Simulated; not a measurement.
## Molecular dynamics, with input and output: CH6AlNSi (part 1 of 4)

System: CH6AlNSi.
Method: RKS PBE-D4/STO-3G.

It belongs to a series of runs on one base structure; here: dynamics from the start. Figures and captions count atoms from 1; the log counts them from 0 in places.

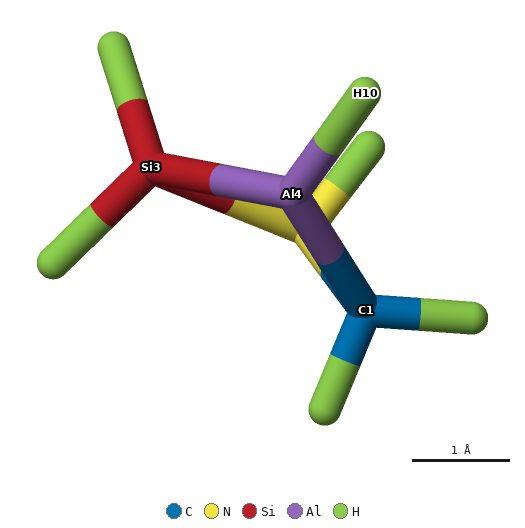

Figure 1. The input geometry (stick view, seen at a tilt; atoms are numbered from 1 in the order of the input). Sticks mark near contacts.

The input
```yaml
crystal:
  periodic: [false, false, false]
  atoms:
    - { symbol: C, position_ang: [-0.786003, 0.799526, -0.653086] }
    - { symbol: "N", position_ang: [-0.238989, 0.637036, 0.802015] }
    - { symbol: Si, position_ang: [0.296766, -1.166678, 0.847366] }
    - { symbol: Al, position_ang: [0.504358, -0.487439, -1.300069] }
    - { symbol: H, position_ang: [-1.854699, 0.502954, -0.633736] }
    - { symbol: H, position_ang: [-0.7362, 1.86367, -0.962006] }
    - { symbol: H, position_ang: [0.664448, 1.219331, 0.812137] }
    - { symbol: H, position_ang: [-0.865918, -1.902013, 1.342198] }
    - { symbol: H, position_ang: [1.34168, -1.330625, 1.859454] }
    - { symbol: H, position_ang: [1.757659, -0.186862, -2.111174] }
basis:
  gaussian: { orbitals: STO-3G }
hamiltonian:
  xc: pbe
  dispersion: d4
md:
  timestep: 0.5
  n_steps: 400
  ensemble: nve
  temperature: 300.0
  initial_velocities: maxwell_boltzmann
  seed: 584064
  masses: [{ species: H, mass: 2.014 }]
```

Hardware: 1 thread of an x86-64 CPU, shared host.

Run as:
```bash
dft run input.yaml --threads 1 --pin off --max-ram 2048MiB --backend cpu --events-out ev --progress --plain --runs-dir out
```

The program's output
```
Engine: dft, x86_64-unknown-linux-gnu
Functional definition: PBE
  parameter kappa = 0.804
  parameter beta = 0.06672455060314922
  exchange = pbe_x(kappa = kappa, mu = beta*pi^2/3)
  correlation = pbe_c(beta = beta)
462 factors; integrals over basis functions are off by at most 1.7e-5 eV
mean field evaluation 1: about -16879.7486 eV, gradient 3.1e1 eV
mean field evaluation 2: about -16839.3056 eV, gradient 1.0e2 eV
mean field evaluation 4: about -16883.3710 eV, gradient 3.8e0 eV
mean field evaluation 8: about -16883.3373 eV, gradient 2.0e-1 eV
mean field evaluation 16: about -16883.3375 eV, gradient 2.1e-5 eV
mean field -16883.33747395 eV, -620.4512082304 hartree, gradient 2.1e-5 eV, S^2 0.000000; 0 other end points of the search recorded, 0 dependent functions left out
the calculation of the forces begins
reference -16883.33749628 eV, -620.4512090509 hartree; 23, 23 occupied and 11, 11 virtual orbitals, 462 factors
md step     0: t =     0.00 fs  T =   300.0 K  F+E_penalty+E_count = -16883.56047441 eV  E_kin = 0.310224 eV  conserved = -16883.25025041 eV  (24 SCF iters)
these checks for a lower state are left out or cut short: starts, cluster_reference, orbital_swaps, neighbouring_geometries, increment
462 factors; integrals over basis functions are off by at most 1.7e-5 eV
mean field -16883.33301385 eV, -620.4510443249 hartree, gradient 1.7e-5 eV, S^2 0.000000; 0 other end points of the search recorded, 0 dependent functions left out
the calculation of the forces begins
reference -16883.33303616 eV, -620.4510451447 hartree; 23, 23 occupied and 11, 11 virtual orbitals, 462 factors
md step     1: t =     0.50 fs  T =   295.9 K  F+E_penalty+E_count = -16883.55622395 eV  E_kin = 0.305986 eV  conserved = -16883.25023813 eV  (27 SCF iters)
[... from here on the SCF iterations and repeated set-up lines of each step are left out, up to the last step ...]
md step     2: t =     1.00 fs  T =   283.8 K  F+E_penalty+E_count = -16883.54362200 eV  E_kin = 0.293460 eV  conserved = -16883.25016174 eV  (28 SCF iters)
md step     3: t =     1.50 fs  T =   264.9 K  F+E_penalty+E_count = -16883.52394498 eV  E_kin = 0.273917 eV  conserved = -16883.25002837 eV  (27 SCF iters)
md step     4: t =     2.00 fs  T =   241.3 K  F+E_penalty+E_count = -16883.49936559 eV  E_kin = 0.249512 eV  conserved = -16883.24985328 eV  (27 SCF iters)
md step     5: t =     2.50 fs  T =   215.7 K  F+E_penalty+E_count = -16883.47270216 eV  E_kin = 0.223043 eV  conserved = -16883.24965923 eV  (20 SCF iters)
md step     6: t =     3.00 fs  T =   191.1 K  F+E_penalty+E_count = -16883.44704830 eV  E_kin = 0.197573 eV  conserved = -16883.24947509 eV  (20 SCF iters)
md step     7: t =     3.50 fs  T =   170.2 K  F+E_penalty+E_count = -16883.42532909 eV  E_kin = 0.176000 eV  conserved = -16883.24932898 eV  (20 SCF iters)
md step     8: t =     4.00 fs  T =   155.3 K  F+E_penalty+E_count = -16883.40986263 eV  E_kin = 0.160620 eV  conserved = -16883.24924292 eV  (20 SCF iters)
md step     9: t =     4.50 fs  T =   147.7 K  F+E_penalty+E_count = -16883.40200932 eV  E_kin = 0.152779 eV  conserved = -16883.24923025 eV  (21 SCF iters)
md step    10: t =     5.00 fs  T =   147.7 K  F+E_penalty+E_count = -16883.40197326 eV  E_kin = 0.152683 eV  conserved = -16883.24929069 eV  (21 SCF iters)
md step    11: t =     5.50 fs  T =   154.1 K  F+E_penalty+E_count = -16883.40880424 eV  E_kin = 0.159393 eV  conserved = -16883.24941128 eV  (21 SCF iters)
md step    12: t =     6.00 fs  T =   165.4 K  F+E_penalty+E_count = -16883.42059599 eV  E_kin = 0.171026 eV  conserved = -16883.24956979 eV  (21 SCF iters)
md step    13: t =     6.50 fs  T =   179.0 K  F+E_penalty+E_count = -16883.43483588 eV  E_kin = 0.185097 eV  conserved = -16883.24973888 eV  (21 SCF iters)
md step    14: t =     7.00 fs  T =   192.4 K  F+E_penalty+E_count = -16883.44883424 eV  E_kin = 0.198943 eV  conserved = -16883.24989098 eV  (21 SCF iters)
md step    15: t =     7.50 fs  T =   203.2 K  F+E_penalty+E_count = -16883.46015135 eV  E_kin = 0.210147 eV  conserved = -16883.25000456 eV  (21 SCF iters)
md step    16: t =     8.00 fs  T =   209.7 K  F+E_penalty+E_count = -16883.46694268 eV  E_kin = 0.216877 eV  conserved = -16883.25006569 eV  (21 SCF iters)
md step    17: t =     8.50 fs  T =   210.9 K  F+E_penalty+E_count = -16883.46817786 eV  E_kin = 0.218107 eV  conserved = -16883.25007068 eV  (21 SCF iters)
md step    18: t =     9.00 fs  T =   206.6 K  F+E_penalty+E_count = -16883.46370715 eV  E_kin = 0.213683 eV  conserved = -16883.25002463 eV  (21 SCF iters)
md step    19: t =     9.50 fs  T =   197.5 K  F+E_penalty+E_count = -16883.45418700 eV  E_kin = 0.204247 eV  conserved = -16883.24993986 eV  (21 SCF iters)
md step    20: t =    10.00 fs  T =   184.8 K  F+E_penalty+E_count = -16883.44089372 eV  E_kin = 0.191061 eV  conserved = -16883.24983248 eV  (21 SCF iters)
md step    21: t =    10.50 fs  T =   170.0 K  F+E_penalty+E_count = -16883.42547375 eV  E_kin = 0.175754 eV  conserved = -16883.24971966 eV  (26 SCF iters)
md step    22: t =    11.00 fs  T =   154.8 K  F+E_penalty+E_count = -16883.40967920 eV  E_kin = 0.160064 eV  conserved = -16883.24961485 eV  (21 SCF iters)
md step    23: t =    11.50 fs  T =   140.8 K  F+E_penalty+E_count = -16883.39514263 eV  E_kin = 0.145613 eV  conserved = -16883.24952915 eV  (21 SCF iters)
md step    24: t =    12.00 fs  T =   129.3 K  F+E_penalty+E_count = -16883.38321156 eV  E_kin = 0.133744 eV  conserved = -16883.24946711 eV  (21 SCF iters)
md step    25: t =    12.50 fs  T =   121.3 K  F+E_penalty+E_count = -16883.37486627 eV  E_kin = 0.125437 eV  conserved = -16883.24942924 eV  (21 SCF iters)
md step    26: t =    13.00 fs  T =   117.3 K  F+E_penalty+E_count = -16883.37070514 eV  E_kin = 0.121291 eV  conserved = -16883.24941381 eV  (21 SCF iters)
md step    27: t =    13.50 fs  T =   117.6 K  F+E_penalty+E_count = -16883.37097455 eV  E_kin = 0.121557 eV  conserved = -16883.24941738 eV  (21 SCF iters)
md step    28: t =    14.00 fs  T =   122.0 K  F+E_penalty+E_count = -16883.37561816 eV  E_kin = 0.126181 eV  conserved = -16883.24943687 eV  (21 SCF iters)
md step    29: t =    14.50 fs  T =   130.4 K  F+E_penalty+E_count = -16883.38432053 eV  E_kin = 0.134849 eV  conserved = -16883.24947119 eV  (21 SCF iters)
md step    30: t =    15.00 fs  T =   142.2 K  F+E_penalty+E_count = -16883.39652971 eV  E_kin = 0.147010 eV  conserved = -16883.24951996 eV  (21 SCF iters)
md step    31: t =    15.50 fs  T =   156.5 K  F+E_penalty+E_count = -16883.41146415 eV  E_kin = 0.161880 eV  conserved = -16883.24958395 eV  (21 SCF iters)
md step    32: t =    16.00 fs  T =   172.6 K  F+E_penalty+E_count = -16883.42810994 eV  E_kin = 0.178448 eV  conserved = -16883.24966224 eV  (21 SCF iters)
md step    33: t =    16.50 fs  T =   189.0 K  F+E_penalty+E_count = -16883.44523454 eV  E_kin = 0.195481 eV  conserved = -16883.24975390 eV  (22 SCF iters)
md step    34: t =    17.00 fs  T =   204.6 K  F+E_penalty+E_count = -16883.46142247 eV  E_kin = 0.211571 eV  conserved = -16883.24985139 eV  (21 SCF iters)
md step    35: t =    17.50 fs  T =   217.8 K  F+E_penalty+E_count = -16883.47516884 eV  E_kin = 0.225222 eV  conserved = -16883.24994727 eV  (21 SCF iters)
md step    36: t =    18.00 fs  T =   227.2 K  F+E_penalty+E_count = -16883.48501058 eV  E_kin = 0.234980 eV  conserved = -16883.25003032 eV  (21 SCF iters)
md step    37: t =    18.50 fs  T =   231.7 K  F+E_penalty+E_count = -16883.48970322 eV  E_kin = 0.239615 eV  conserved = -16883.25008802 eV  (21 SCF iters)
md step    38: t =    19.00 fs  T =   230.5 K  F+E_penalty+E_count = -16883.48841434 eV  E_kin = 0.238306 eV  conserved = -16883.25010872 eV  (21 SCF iters)
md step    39: t =    19.50 fs  T =   223.2 K  F+E_penalty+E_count = -16883.48090089 eV  E_kin = 0.230817 eV  conserved = -16883.25008422 eV  (21 SCF iters)
md step    40: t =    20.00 fs  T =   210.4 K  F+E_penalty+E_count = -16883.46763081 eV  E_kin = 0.217619 eV  conserved = -16883.25001184 eV  (21 SCF iters)
md step    41: t =    20.50 fs  T =   193.3 K  F+E_penalty+E_count = -16883.44981394 eV  E_kin = 0.199916 eV  conserved = -16883.24989760 eV  (21 SCF iters)
md step    42: t =    21.00 fs  T =   173.6 K  F+E_penalty+E_count = -16883.42931133 eV  E_kin = 0.179558 eV  conserved = -16883.24975366 eV  (21 SCF iters)
md step    43: t =    21.50 fs  T =   153.6 K  F+E_penalty+E_count = -16883.40843042 eV  E_kin = 0.158830 eV  conserved = -16883.24960074 eV  (21 SCF iters)
md step    44: t =    22.00 fs  T =   135.5 K  F+E_penalty+E_count = -16883.38961415 eV  E_kin = 0.140153 eV  conserved = -16883.24946087 eV  (21 SCF iters)
md step    45: t =    22.50 fs  T =   121.6 K  F+E_penalty+E_count = -16883.37508742 eV  E_kin = 0.125731 eV  conserved = -16883.24935603 eV  (21 SCF iters)
md step    46: t =    23.00 fs  T =   113.3 K  F+E_penalty+E_count = -16883.36651445 eV  E_kin = 0.117211 eV  conserved = -16883.24930303 eV  (25 SCF iters)
md step    47: t =    23.50 fs  T =   111.6 K  F+E_penalty+E_count = -16883.36473795 eV  E_kin = 0.115427 eV  conserved = -16883.24931067 eV  (21 SCF iters)
md step    48: t =    24.00 fs  T =   116.3 K  F+E_penalty+E_count = -16883.36964642 eV  E_kin = 0.120270 eV  conserved = -16883.24937613 eV  (21 SCF iters)
md step    49: t =    24.50 fs  T =   126.4 K  F+E_penalty+E_count = -16883.38020124 eV  E_kin = 0.130713 eV  conserved = -16883.24948862 eV  (21 SCF iters)
md step    50: t =    25.00 fs  T =   140.2 K  F+E_penalty+E_count = -16883.39460614 eV  E_kin = 0.144976 eV  conserved = -16883.24963063 eV  (21 SCF iters)
md step    51: t =    25.50 fs  T =   155.5 K  F+E_penalty+E_count = -16883.41058829 eV  E_kin = 0.160808 eV  conserved = -16883.24977981 eV  (21 SCF iters)
md step    52: t =    26.00 fs  T =   170.0 K  F+E_penalty+E_count = -16883.42574297 eV  E_kin = 0.175828 eV  conserved = -16883.24991512 eV  (21 SCF iters)
md step    53: t =    26.50 fs  T =   181.7 K  F+E_penalty+E_count = -16883.43787457 eV  E_kin = 0.187857 eV  conserved = -16883.25001744 eV  (21 SCF iters)
md step    54: t =    27.00 fs  T =   188.8 K  F+E_penalty+E_count = -16883.44529115 eV  E_kin = 0.195216 eV  conserved = -16883.25007473 eV  (21 SCF iters)
md step    55: t =    27.50 fs  T =   190.4 K  F+E_penalty+E_count = -16883.44700409 eV  E_kin = 0.196922 eV  conserved = -16883.25008219 eV  (21 SCF iters)
md step    56: t =    28.00 fs  T =   186.4 K  F+E_penalty+E_count = -16883.44281585 eV  E_kin = 0.192774 eV  conserved = -16883.25004157 eV  (21 SCF iters)
md step    57: t =    28.50 fs  T =   177.3 K  F+E_penalty+E_count = -16883.43329598 eV  E_kin = 0.183335 eV  conserved = -16883.24996131 eV  (21 SCF iters)
md step    58: t =    29.00 fs  T =   164.2 K  F+E_penalty+E_count = -16883.41965698 eV  E_kin = 0.169804 eV  conserved = -16883.24985346 eV  (22 SCF iters)
md step    59: t =    29.50 fs  T =   148.8 K  F+E_penalty+E_count = -16883.40356230 eV  E_kin = 0.153830 eV  conserved = -16883.24973235 eV  (21 SCF iters)
md step    60: t =    30.00 fs  T =   132.8 K  F+E_penalty+E_count = -16883.38689727 eV  E_kin = 0.137285 eV  conserved = -16883.24961251 eV  (21 SCF iters)
md step    61: t =    30.50 fs  T =   118.0 K  F+E_penalty+E_count = -16883.37153699 eV  E_kin = 0.122030 eV  conserved = -16883.24950741 eV  (21 SCF iters)
md step    62: t =    31.00 fs  T =   106.1 K  F+E_penalty+E_count = -16883.35913680 eV  E_kin = 0.109710 eV  conserved = -16883.24942706 eV  (21 SCF iters)
md step    63: t =    31.50 fs  T =    98.2 K  F+E_penalty+E_count = -16883.35096848 eV  E_kin = 0.101590 eV  conserved = -16883.24937803 eV  (21 SCF iters)
md step    64: t =    32.00 fs  T =    95.2 K  F+E_penalty+E_count = -16883.34780966 eV  E_kin = 0.098447 eV  conserved = -16883.24936305 eV  (21 SCF iters)
md step    65: t =    32.50 fs  T =    97.2 K  F+E_penalty+E_count = -16883.34989176 eV  E_kin = 0.100509 eV  conserved = -16883.24938298 eV  (21 SCF iters)
md step    66: t =    33.00 fs  T =   103.9 K  F+E_penalty+E_count = -16883.35689668 eV  E_kin = 0.107462 eV  conserved = -16883.24943446 eV  (22 SCF iters)
md step    67: t =    33.50 fs  T =   114.6 K  F+E_penalty+E_count = -16883.36800474 eV  E_kin = 0.118493 eV  conserved = -16883.24951186 eV  (22 SCF iters)
md step    68: t =    34.00 fs  T =   128.0 K  F+E_penalty+E_count = -16883.38198226 eV  E_kin = 0.132373 eV  conserved = -16883.24960902 eV  (21 SCF iters)
md step    69: t =    34.50 fs  T =   142.7 K  F+E_penalty+E_count = -16883.39729770 eV  E_kin = 0.147582 eV  conserved = -16883.24971614 eV  (21 SCF iters)
md step    70: t =    35.00 fs  T =   157.1 K  F+E_penalty+E_count = -16883.41227003 eV  E_kin = 0.162447 eV  conserved = -16883.24982257 eV  (26 SCF iters)
md step    71: t =    35.50 fs  T =   169.5 K  F+E_penalty+E_count = -16883.42523384 eV  E_kin = 0.175316 eV  conserved = -16883.24991806 eV  (21 SCF iters)
md step    72: t =    36.00 fs  T =   178.6 K  F+E_penalty+E_count = -16883.43471016 eV  E_kin = 0.184717 eV  conserved = -16883.24999270 eV  (21 SCF iters)
md step    73: t =    36.50 fs  T =   183.3 K  F+E_penalty+E_count = -16883.43956910 eV  E_kin = 0.189532 eV  conserved = -16883.25003661 eV  (22 SCF iters)
md step    74: t =    37.00 fs  T =   182.9 K  F+E_penalty+E_count = -16883.43917136 eV  E_kin = 0.189127 eV  conserved = -16883.25004418 eV  (22 SCF iters)
md step    75: t =    37.50 fs  T =   177.4 K  F+E_penalty+E_count = -16883.43345978 eV  E_kin = 0.183447 eV  conserved = -16883.25001281 eV  (21 SCF iters)
md step    76: t =    38.00 fs  T =   167.3 K  F+E_penalty+E_count = -16883.42299248 eV  E_kin = 0.173047 eV  conserved = -16883.24994531 eV  (21 SCF iters)
md step    77: t =    38.50 fs  T =   153.8 K  F+E_penalty+E_count = -16883.40889793 eV  E_kin = 0.159049 eV  conserved = -16883.24984849 eV  (21 SCF iters)
md step    78: t =    39.00 fs  T =   138.3 K  F+E_penalty+E_count = -16883.39275581 eV  E_kin = 0.143021 eV  conserved = -16883.24973496 eV  (21 SCF iters)
md step    79: t =    39.50 fs  T =   122.6 K  F+E_penalty+E_count = -16883.37640283 eV  E_kin = 0.126783 eV  conserved = -16883.24961934 eV  (21 SCF iters)
md step    80: t =    40.00 fs  T =   108.5 K  F+E_penalty+E_count = -16883.36169520 eV  E_kin = 0.112177 eV  conserved = -16883.24951793 eV  (21 SCF iters)
md step    81: t =    40.50 fs  T =    97.5 K  F+E_penalty+E_count = -16883.35025554 eV  E_kin = 0.100811 eV  conserved = -16883.24944498 eV  (21 SCF iters)
md step    82: t =    41.00 fs  T =    90.7 K  F+E_penalty+E_count = -16883.34325096 eV  E_kin = 0.093841 eV  conserved = -16883.24941028 eV  (20 SCF iters)
md step    83: t =    41.50 fs  T =    88.8 K  F+E_penalty+E_count = -16883.34124110 eV  E_kin = 0.091824 eV  conserved = -16883.24941724 eV  (20 SCF iters)
md step    84: t =    42.00 fs  T =    91.5 K  F+E_penalty+E_count = -16883.34412369 eV  E_kin = 0.094661 eV  conserved = -16883.24946261 eV  (21 SCF iters)
md step    85: t =    42.50 fs  T =    98.3 K  F+E_penalty+E_count = -16883.35118315 eV  E_kin = 0.101646 eV  conserved = -16883.24953737 eV  (20 SCF iters)
md step    86: t =    43.00 fs  T =   107.9 K  F+E_penalty+E_count = -16883.36122702 eV  E_kin = 0.111597 eV  conserved = -16883.24962961 eV  (21 SCF iters)
md step    87: t =    43.50 fs  T =   119.0 K  F+E_penalty+E_count = -16883.37277581 eV  E_kin = 0.123050 eV  conserved = -16883.24972612 eV  (21 SCF iters)
md step    88: t =    44.00 fs  T =   130.0 K  F+E_penalty+E_count = -16883.38427099 eV  E_kin = 0.134457 eV  conserved = -16883.24981427 eV  (21 SCF iters)
md step    89: t =    44.50 fs  T =   139.6 K  F+E_penalty+E_count = -16883.39426928 eV  E_kin = 0.144385 eV  conserved = -16883.24988473 eV  (21 SCF iters)
md step    90: t =    45.00 fs  T =   146.7 K  F+E_penalty+E_count = -16883.40159663 eV  E_kin = 0.151665 eV  conserved = -16883.24993114 eV  (21 SCF iters)
md step    91: t =    45.50 fs  T =   150.4 K  F+E_penalty+E_count = -16883.40545426 eV  E_kin = 0.155504 eV  conserved = -16883.24995055 eV  (21 SCF iters)
md step    92: t =    46.00 fs  T =   150.4 K  F+E_penalty+E_count = -16883.40547129 eV  E_kin = 0.155529 eV  conserved = -16883.24994251 eV  (21 SCF iters)
md step    93: t =    46.50 fs  T =   146.8 K  F+E_penalty+E_count = -16883.40171091 eV  E_kin = 0.151801 eV  conserved = -16883.24991023 eV  (21 SCF iters)
```

The PBE-D4/STO-3G dynamics run behind this (10 atoms in its input) took 5.9 min of wall time on one thread (processor not recorded). The program was a development build.
